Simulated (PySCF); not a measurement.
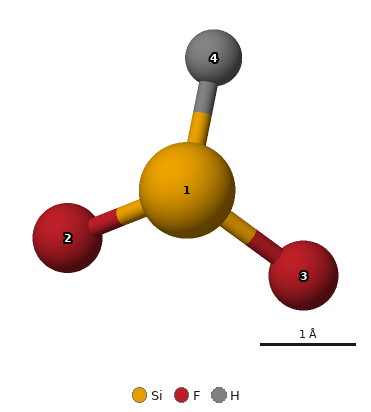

The starting structure (ball-and-stick view, seen at a tilt; atoms are numbered from 1 in the order of the input).

# Run report: SiHF2, geometry relaxation

- system: SiHF2, multiplicity 2
- method: PBE0/def2-TZVP, UKS, dispersion D4 (PySCF 2.14.0)

Figures and captions count atoms from 1; the log counts them from 0 in places.

## The program's output
```
#|     Arguments passed to driver run_optimizer():      |#
customengine              <pyscf.geomopt.geometric_solver.PySCFEngine object>
maxiter                   80
----------------------------------------------------------
Custom engine selected.
Bonds will be generated from interatomic distances less than 1.20 times sum of covalent radii
12 internal coordinates being used (instead of 12 Cartesians)
Internal coordinate system (atoms numbered from 1):
Distance 1-2
Distance 1-3
Distance 1-4
Angle 2-1-3
Angle 2-1-4
Angle 3-1-4
Translation-X 1-4
Translation-Y 1-4
Translation-Z 1-4
Rotation-A 1-4
Rotation-B 1-4
Rotation-C 1-4
<class 'geometric.internal.Distance'> : 3
<class 'geometric.internal.Angle'> : 3
<class 'geometric.internal.TranslationX'> : 1
<class 'geometric.internal.TranslationY'> : 1
<class 'geometric.internal.TranslationZ'> : 1
<class 'geometric.internal.RotationA'> : 1
<class 'geometric.internal.RotationB'> : 1
<class 'geometric.internal.RotationC'> : 1
> ===== Optimization Info: ====
> Job type: Energy minimization
> Maximum number of optimization cycles: 80
> Initial / maximum trust radius (Angstrom): 0.100 / 0.300
> Convergence Criteria:
> Will converge when all 5 criteria are reached:
>  |Delta-E| < 1.00e-06
>  RMS-Grad  < 3.00e-04
>  Max-Grad  < 4.50e-04
>  RMS-Disp  < 1.20e-03
>  Max-Disp  < 1.80e-03
> === End Optimization Info ===

Geometry optimization cycle 1
Cartesian coordinates (Angstrom)
 Atom        New coordinates             dX        dY        dZ
  Si   0.041210   0.001667  -0.001928    0.000000  0.000000  0.000000
   F  -0.607247   1.296973  -0.661311    0.000000  0.000000  0.000000
   F  -0.492874  -1.252362  -0.775504    0.000000  0.000000  0.000000
   H   1.490943   0.065789  -0.080466    0.000000  0.000000  0.000000

WARN: Mole.unit (angstrom) is changed to Bohr

WARN: HOMO -0.169054348332892 >= LUMO -0.169054348332899

converged SCF energy = -489.637475648535  <S^2> = 0.75173937  2S+1 = 2.0017386
--------------- DFUKS_Scanner gradients ---------------
         x                y                z
0 Si     0.0128394141    -0.0118316970    -0.0189553165
1 F    -0.0025582334     0.0000798058     0.0026702366
2 F     0.0033218316     0.0128588180     0.0109533043
3 H    -0.0136133543    -0.0010241268     0.0053483068
----------------------------------------------
cycle 1: E = -489.637475649  dE = -489.637  norm(grad) = 0.0344842
Step    0 : Gradient = 1.724e-02/2.577e-02 (rms/max) Energy = -489.6374756485
Hessian Eigenvalues: 5.00000e-02 5.00000e-02 5.00000e-02 ... 2.50000e-01 5.28827e-01 5.81122e-01

Geometry optimization cycle 2
Cartesian coordinates (Angstrom)
 Atom        New coordinates             dX        dY        dZ
  Si   0.003922  -0.001240   0.059419   -0.037288 -0.002907  0.061347
   F  -0.580696   1.284709  -0.673875    0.026551 -0.012264 -0.012564
   F  -0.474692  -1.246336  -0.792120    0.018182  0.006026 -0.016616
   H   1.483936   0.071428  -0.113333   -0.007007  0.005639 -0.032867
converged SCF energy = -489.63859494173  <S^2> = 0.75223045  2S+1 = 2.0022292
--------------- DFUKS_Scanner gradients ---------------
         x                y                z
0 Si    -0.0040580718    -0.0051235403     0.0035841841
1 F     0.0019792682    -0.0018013338    -0.0019167802
2 F     0.0035247893     0.0067454722     0.0014282204
3 H    -0.0013765594     0.0001586091    -0.0031034637
----------------------------------------------
cycle 2: E = -489.638594942  dE = -0.00111929  norm(grad) = 0.0117439
Step    1 : Displace = 4.465e-02/7.202e-02 (rms/max) Trust = 1.000e-01 (=) Grad = 5.872e-03/7.744e-03 (rms/max) E (change) = -489.6385949417 (-1.119e-03) Quality = 0.600
Hessian Eigenvalues: 4.99984e-02 5.00000e-02 5.00000e-02 ... 3.22663e-01 5.28772e-01 5.31531e-01

Geometry optimization cycle 3
Cartesian coordinates (Angstrom)
 Atom        New coordinates             dX        dY        dZ
  Si   0.011382   0.001813   0.036214    0.007460  0.003053 -0.023204
   F  -0.594028   1.295254  -0.668578   -0.013332  0.010545  0.005297
   F  -0.489024  -1.260503  -0.789324   -0.014332 -0.014167  0.002796
   H   1.501996   0.072256  -0.098053    0.018061  0.000827  0.015280
converged SCF energy = -489.63898325318  <S^2> = 0.75213597  2S+1 = 2.0021348
--------------- DFUKS_Scanner gradients ---------------
         x                y                z
0 Si    -0.0019306336    -0.0019160589    -0.0002985188
1 F    -0.0000388086     0.0003227587    -0.0003250083
2 F     0.0005102909     0.0014265120     0.0008252676
3 H     0.0015078847     0.0001754565    -0.0002225535
----------------------------------------------
cycle 3: E = -489.638983253  dE = -0.000388311  norm(grad) = 0.00360964
Step    2 : Displace = 2.176e-02/2.477e-02 (rms/max) Trust = 1.000e-01 (=) Grad = 1.805e-03/2.736e-03 (rms/max) E (change) = -489.6389832532 (-3.883e-04) Quality = 1.040
Hessian Eigenvalues: 4.99873e-02 4.99999e-02 5.00000e-02 ... 3.13210e-01 4.99857e-01 5.32375e-01

Geometry optimization cycle 4
Cartesian coordinates (Angstrom)
 Atom        New coordinates             dX        dY        dZ
  Si   0.012713   0.002666   0.035364    0.001331  0.000852 -0.000850
   F  -0.595044   1.295728  -0.667121   -0.001016  0.000474  0.001458
   F  -0.488603  -1.261960  -0.789181    0.000421 -0.001458  0.000143
   H   1.499142   0.071998  -0.097895   -0.002854 -0.000258  0.000157
converged SCF energy = -489.638994753013  <S^2> = 0.75210493  2S+1 = 2.0021038
--------------- DFUKS_Scanner gradients ---------------
         x                y                z
0 Si    -0.0002555682    -0.0007376689    -0.0003302308
1 F    -0.0000426972     0.0001788831    -0.0001051845
2 F     0.0001579680     0.0005265568     0.0003805642
3 H     0.0001864109     0.0000454764     0.0000326012
----------------------------------------------
cycle 4: E = -489.638994753  dE = -1.14998e-05  norm(grad) = 0.00111729
Step    3 : Displace = 1.905e-03/2.457e-03 (rms/max) Trust = 1.414e-01 (+) Grad = 5.586e-04/8.477e-04 (rms/max) E (change) = -489.6389947530 (-1.150e-05) Quality = 1.175
Hessian Eigenvalues: 4.89541e-02 4.99996e-02 5.00000e-02 ... 3.23035e-01 4.18182e-01 5.30117e-01

Geometry optimization cycle 5
Cartesian coordinates (Angstrom)
 Atom        New coordinates             dX        dY        dZ
  Si   0.012309   0.002821   0.035991   -0.000404  0.000155  0.000627
   F  -0.596281   1.295444  -0.666011   -0.001237 -0.000284  0.001109
   F  -0.488298  -1.262652  -0.789450    0.000305 -0.000692 -0.000269
   H   1.497953   0.072113  -0.098162   -0.001190  0.000116 -0.000266
converged SCF energy = -489.638995678879  <S^2> = 0.75210216  2S+1 = 2.0021011
--------------- DFUKS_Scanner gradients ---------------
         x                y                z
0 Si     0.0000530009    -0.0001067043    -0.0000557496
1 F     0.0000155380     0.0000583661    -0.0000494129
2 F     0.0000157381     0.0000620053     0.0000613137
3 H    -0.0000382291     0.0000009466     0.0000200566
----------------------------------------------
cycle 5: E = -489.638995679  dE = -9.25866e-07  norm(grad) = 0.000181959
```

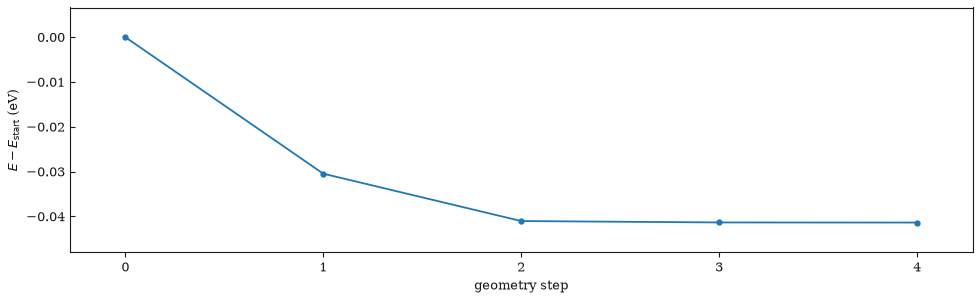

Progress of the relaxation, step by step (steps are counted from 0).

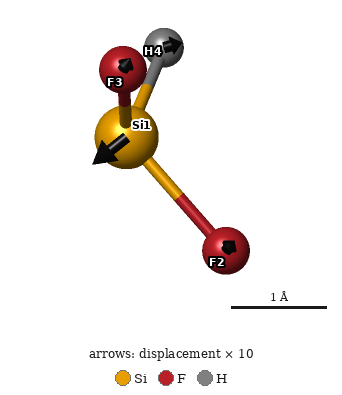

The starting structure with the displacements as black arrows, magnified 10 times (ball-and-stick view, seen at an oblique angle). The two geometries are laid on each other by the best rigid fit. The energy falls by 0.041 eV in 4 geometry steps. The largest force component goes from 0.97 to 0.0055 eV/Å. Si1 moves most after the best rigid fit: 0.047 Å. Largest moves by element: Si 0.047 Å, H 0.020 Å, F 0.017 Å. Among the contacts that change: Si1–H4 1.453 → 1.493 Å, Si1–F3 1.567 → 1.592 Å. Among the angles that change: F2–Si1–H4 110.4° → 107.6°. (Atoms are counted from 1 in the order of the input.)

```
Step    4 : Displace = 5.684e-04/7.189e-04 (rms/max) Trust = 2.000e-01 (+) Grad = 9.098e-05/1.315e-04 (rms/max) E (change) = -489.6389956789 (-9.259e-07) Quality = 1.003
Hessian Eigenvalues: 4.89541e-02 4.99996e-02 5.00000e-02 ... 3.23035e-01 4.18182e-01 5.30117e-01
Converged! =D

converged: True
Si          0.01230869        0.00282094        0.03599130
F          -0.59628122        1.29544441       -0.66601141
F          -0.48829802       -1.26265213       -0.78944964
H           1.49795258        0.07211345       -0.09816196

WARN: HOMO -0.177124720302267 >= LUMO -0.177124720302274

converged SCF energy = -489.638995678954  <S^2> = 0.75210216  2S+1 = 2.0021011
total energy: -489.63899568 hartree
```

## Trajectory as extended XYZ (Å, eV, eV/Å), 5 frames, from step=0 to step=4
```
4
Properties=species:S:1:pos:R:3:forces:R:3 step=0 energy=-13323.71447
Si    0.0412    0.0017   -0.0019   -0.6602   0.6084   0.9747
F    -0.6072    1.2970   -0.6613    0.1316  -0.0041  -0.1373
F    -0.4929   -1.2524   -0.7755   -0.1708  -0.6612  -0.5632
H     1.4909    0.0658   -0.0805    0.7000   0.0527  -0.2750
4
Properties=species:S:1:pos:R:3:forces:R:3 step=1 energy=-13323.74493
Si    0.0039   -0.0012    0.0594    0.2087   0.2635  -0.1843
F    -0.5807    1.2847   -0.6739   -0.1018   0.0926   0.0986
F    -0.4747   -1.2463   -0.7921   -0.1813  -0.3469  -0.0734
H     1.4839    0.0714   -0.1133    0.0708  -0.0082   0.1596
4
Properties=species:S:1:pos:R:3:forces:R:3 step=2 energy=-13323.75549
Si    0.0114    0.0018    0.0362    0.0993   0.0985   0.0154
F    -0.5940    1.2953   -0.6686    0.0020  -0.0166   0.0167
F    -0.4890   -1.2605   -0.7893   -0.0262  -0.0734  -0.0424
H     1.5020    0.0723   -0.0981   -0.0775  -0.0090   0.0114
4
Properties=species:S:1:pos:R:3:forces:R:3 step=3 energy=-13323.75581
Si    0.0127    0.0027    0.0354    0.0131   0.0379   0.0170
F    -0.5950    1.2957   -0.6671    0.0022  -0.0092   0.0054
F    -0.4886   -1.2620   -0.7892   -0.0081  -0.0271  -0.0196
H     1.4991    0.0720   -0.0979   -0.0096  -0.0023  -0.0017
4
Properties=species:S:1:pos:R:3:forces:R:3 step=4 energy=-13323.75583
Si    0.0123    0.0028    0.0360   -0.0027   0.0055   0.0029
F    -0.5963    1.2954   -0.6660   -0.0008  -0.0030   0.0025
F    -0.4883   -1.2627   -0.7894   -0.0008  -0.0032  -0.0032
H     1.4980    0.0721   -0.0982    0.0020   0.0000  -0.0010
```

This output came from the following input.

## Input (run.py)
```python
from pyscf import gto, dft
from pyscf.geomopt.geometric_solver import kernel as optimise

system = gto.Mole()
system.atom = 'geometry.xyz'
system.basis = 'def2-tzvp'
system.charge = 0
system.spin = 1
system.verbose = 3
system.max_memory = 1860
system.build()

ks = dft.UKS(system)
ks.xc = 'pbe0'
ks = ks.density_fit(auxbasis='def2-universal-jkfit')
ks.disp = 'd4'
ks.conv_tol = 1e-09
ks.max_cycle = 100
ks.grids.level = 4
converged, mol_eq = optimise(ks, maxsteps=80)
print('converged:', converged)
print(mol_eq.tostring())

ks.reset(mol_eq)
system = mol_eq
ks.kernel()
e_tot = ks.e_tot
print(f'total energy: {e_tot:.8f} hartree')
```

## File geometry.xyz
```
4
F2HSi
Si     0.041210     0.001667    -0.001928
F     -0.607247     1.296973    -0.661311
F     -0.492874    -1.252362    -0.775504
H      1.490943     0.065789    -0.080466
```

Run as:
```bash
OMP_NUM_THREADS=1 python run.py
```

## Key numbers

- outcome: converged
- total energy: −489.638996 hartree
- dispersion energy: −0.001435 hartree
- basis functions: 105
- ⟨S²⟩: 0.752
- dipole moment: 1.38 D
- hardware: 1 thread of Arm Neoverse N1, 98 GiB of memory available, shared host
- wall time: 2.4 min
- peak memory: 0.98 GiB
